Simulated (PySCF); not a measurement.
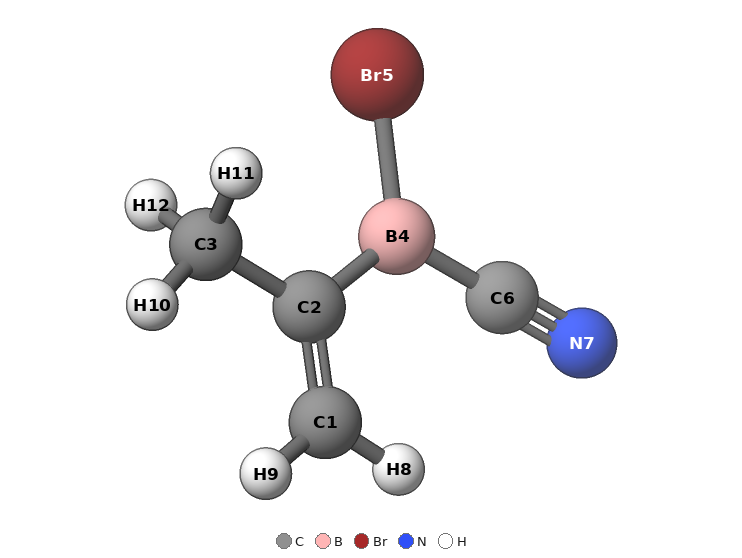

The geometry was computed by an optimisation with GFN2-xTB. No frequency run is at hand to confirm it as a minimum. Properties computed with B3LYP/pcJ-1 (pcSseg-1 on Br) indirect spin-spin coupling, non-relativistic, gas phase (PySCF 2.14.0). Isotopes: 11B, 13C, 1H, 15N.

Give the spin–spin coupling constants of these pairs, with the number of bonds between them: C2/B4, C3/B4, B4/N7, B4/H8.

```tsv
pair	bonds apart	J (Hz)
C2, B4	1	78.7
C3, B4	2	4.4
B4, N7	2	−1.5
B4, H8	3	7.9
```

The geometry is semi-empirical. Around B, Br such bond lengths and angles can be off by a tenth of an ångström or more and by several degrees, and values that hang on the shape move with them.

Cost: the PySCF run behind this (12 atoms in its input) took 2 min of wall time on one thread of Arm Neoverse N1, with a peak memory of 1 GiB. The host was shared with other jobs, which can slow a run.
